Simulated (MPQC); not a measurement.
# Na2F2 ((NaF)2 ring), step by step

Aim: the energy (triplet Na2F2, ZAPT2/pc-0), then a single-point energy (singlet Na2F2, MP2/pc-1), then the energy (singlet Na2F2, MP2/pc-2) of F2Na2. 

The calculation is run with MPQC 2.3.1.

6 further runs of the same task are left out: 6 set aside as unsound or not needed. Runs told in other sessions of the task aren't counted.

## Step 1: The structure to begin with

Na2F2 has 4 atoms, charge 0, and is taken as a triplet. Geometry: a GFN2-xTB relaxation, a rough one for these elements and not checked as a minimum. That shape belongs to the parent species and isn't relaxed for this state.

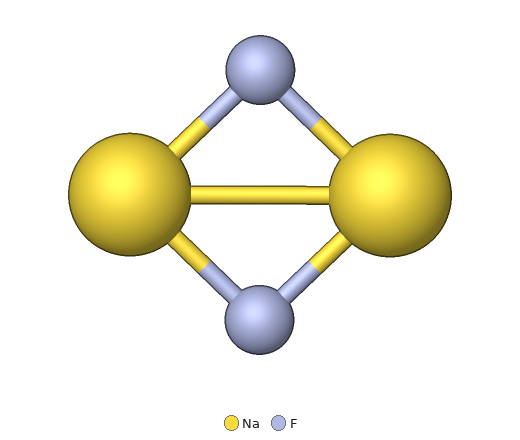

Viewed from a chosen angle; sodium yellow, fluorine light blue.

## Step 2: A single-point energy at ZAPT2/pc-0 (run 1)

Contents of run.in:

```
molecule<Molecule>: (
   symmetry = c1
   unit = bohr
   { atoms geometry } = {
      Na [ -0.03327808 -2.41771560 0.92229973 ]
      F  [ -1.83496186 0.62325057 1.56503338 ]
      Na [ 0.03178519 2.41610934 -0.92080685 ]
      F  [ 1.83645475 -0.62164431 -1.56654516 ]
   }
)
basis<GaussianBasisSet>: (
   name = "pc-0"
   molecule = $:molecule
   basisdir = "."
   puream = yes
)
mpqc: (
   checkpoint = no
   savestate = no
   restart = no
   do_energy = yes
   do_gradient = no
   optimize = no
   mole<MBPT2>: (
      molecule = $:molecule
      basis = $:basis
      memory = 1000000000
      method = zapt
      nfzc = 4
      reference<HSOSHF>: (
         molecule = $:molecule
         basis = $:basis
         total_charge = 0
         multiplicity = 3
         memory = 1000000000
         print_evals = yes
         maxiter = 70
         value_accuracy = 1e-08
         guess_wavefunction<HSOSHF>: (
            molecule = $:molecule
            total_charge = 0
            multiplicity = 3
            memory = 1000000000
            value_accuracy = 1e-3
            basis<GaussianBasisSet>: (
               name = "STO-3G"
               molecule = $:molecule
            )
            guess_wavefunction<ExtendedHuckelWfn>: (
               molecule = $:molecule
               total_charge = 0
               multiplicity = 3
               basis<GaussianBasisSet>: (
                  name = "STO-3G"
                  molecule = $:molecule
               )
            )
         )
      )
   )
)
```

The basis set pc-0 is read from a file made from the Basis Set Exchange's data (not shown).

The run is started by

```bash
mpqc run.in > run.out
```

The program printed:

```text
MPQC: Massively Parallel Quantum Chemistry
                                   Version 2.3.1

  Using IntegralV3 by default for molecular integrals evaluation

      HSOSSCF::init: total charge = 0

      docc = [ 19 ]
      socc = [ 2 ]

  HSOSSCF::init: total charge = 0

  docc = [ 19 ]
  socc = [ 2 ]

  Molecular formula F2Na2

  The following keywords in "run.in" were ignored:
    mpqc:mole:reference:guess_wavefunction:guess_wavefunction:multiplicity

[... 53 lines left out ...]
      iter     5 energy = -515.4153741862 delta = 1.93592e-03
[... 21 lines left out ...]
  iter     9 energy = -521.6009658843 delta = 9.36340e-04
[... 11 lines left out ...]
  iter    70 energy = -521.6006377499 delta = 5.67727e-05
[... 26 lines left out ...]
  iter     9 energy = -521.6006379913 delta = 2.21848e-05
[... 11 lines left out ...]
  iter    70 energy = -521.6006358996 delta = 1.60182e-05
[... 1 line left out ...]
  A
        1  -40.38012    2.00000
        2  -40.37865    2.00000
        3  -26.33275    2.00000
[... 34 lines of this table left out ...]
       38  103.98907    0.00000

  HOMO is    21   A =   0.008097
  LUMO is    22   A =   0.043718

  total scf energy = -521.6006358996
ERROR: SC EXCEPTION RAISED:
terminate called after throwing an instance of 'sc::ToleranceExceeded'
```

Run time: 6.3 s. Hardware: 1 thread of Intel Xeon Platinum 8259CL at 2.50GHz (Skylake/Cascade Lake), shared host.

The run stopped without converging.

## Step 3: The singlet: a single-point energy at MP2/pc-1 (run 2)

Contents of run.in:

```
molecule<Molecule>: (
   symmetry = c1
   unit = bohr
   { atoms geometry } = {
      Na [ -0.03327808 -2.41771560 0.92229973 ]
      F  [ -1.83496186 0.62325057 1.56503338 ]
      Na [ 0.03178519 2.41610934 -0.92080685 ]
      F  [ 1.83645475 -0.62164431 -1.56654516 ]
   }
)
basis<GaussianBasisSet>: (
   name = "pc-1"
   molecule = $:molecule
   basisdir = "."
   puream = yes
)
mpqc: (
   checkpoint = no
   savestate = no
   restart = no
   do_energy = yes
   do_gradient = no
   optimize = no
   mole<MBPT2>: (
      molecule = $:molecule
      basis = $:basis
      memory = 1000000000
      method = mp
      nfzc = 4
      reference<CLHF>: (
         molecule = $:molecule
         basis = $:basis
         total_charge = 0
         memory = 1000000000
         print_evals = yes
         maxiter = 70
         value_accuracy = 1e-08
         guess_wavefunction<CLHF>: (
            molecule = $:molecule
            total_charge = 0
            memory = 1000000000
            value_accuracy = 1e-3
            basis<GaussianBasisSet>: (
               name = "STO-3G"
               molecule = $:molecule
            )
         )
      )
   )
)
```

The basis set pc-1 is read from a file made from the Basis Set Exchange's data (not shown).

The run is started by

```bash
mpqc run.in > run.out
```

The program printed:

```text
MPQC: Massively Parallel Quantum Chemistry
[...]
      CLSCF::init: total charge = 0
[...]
      nbasis = 28
[...]
      iter     1 energy = -513.4337455882 delta = 3.97466e-01
[...]
  LUMO is    21   A =   0.040042
  total scf energy = -522.6514771446
[...]
  MP2 correlation energy [au]:         -0.399263023128
  MP2 energy [au]:                   -523.050740167765
Value of the MolecularEnergy: -523.0507401678
[...]
        symmetry = c1
[...]
```

Wall time 6.9 s (1 thread of Intel Xeon Platinum 8259CL at 2.50GHz (Skylake/Cascade Lake), shared host).

## Step 4: The singlet: a single-point energy at MP2/pc-2 (run 3)

Edit run.in of step 3 so:

```diff
@@ -11,3 +11,3 @@
 basis<GaussianBasisSet>: (
-   name = "pc-1"
+   name = "pc-2"
    molecule = $:molecule
```

The basis set pc-2 is read from a file made from the Basis Set Exchange's data (not shown).

The run is started by

```bash
mpqc run.in > run.out
```

The program printed:

```text
MPQC: Massively Parallel Quantum Chemistry
[...]
      CLSCF::init: total charge = 0
[...]
      nbasis = 28
[...]
      iter     1 energy = -513.4337455882 delta = 3.97466e-01
[...]
  LUMO is    21   A =   0.027501
  total scf energy = -522.8016051505
[...]
  MP2 correlation energy [au]:         -0.566917759733
  MP2 energy [au]:                   -523.368522910205
Value of the MolecularEnergy: -523.3685229102
[...]
        symmetry = c1
[...]
```

It took 52 s on 1 thread of Intel Xeon Platinum 8259CL at 2.50GHz (Skylake/Cascade Lake), shared host; peak memory 0.51 GiB.

## Step 5: Results

```
                                                   quantity                      value
                               singlet, run 2: total energy              -523.05074 Eh
        singlet, run 2: HOMO energy (Hartree–Fock orbitals)                  -12.37 eV
        singlet, run 2: LUMO energy (Hartree–Fock orbitals)                    1.09 eV
      singlet, run 2: HOMO–LUMO gap (Hartree–Fock orbitals)                   13.46 eV
singlet, run 2: correlation energy (4 core orbitals frozen)                 -399.3 mEh
                               singlet, run 3: total energy              -523.36852 Eh
        singlet, run 3: HOMO energy (Hartree–Fock orbitals)                  -12.66 eV
        singlet, run 3: LUMO energy (Hartree–Fock orbitals)                    0.75 eV
      singlet, run 3: HOMO–LUMO gap (Hartree–Fock orbitals)                   13.40 eV
singlet, run 3: correlation energy (4 core orbitals frozen)                 -566.9 mEh
                                          run 1, ZAPT2/pc-0  no result (not converged)
```

In words: 1 of the 3 runs did not end normally.
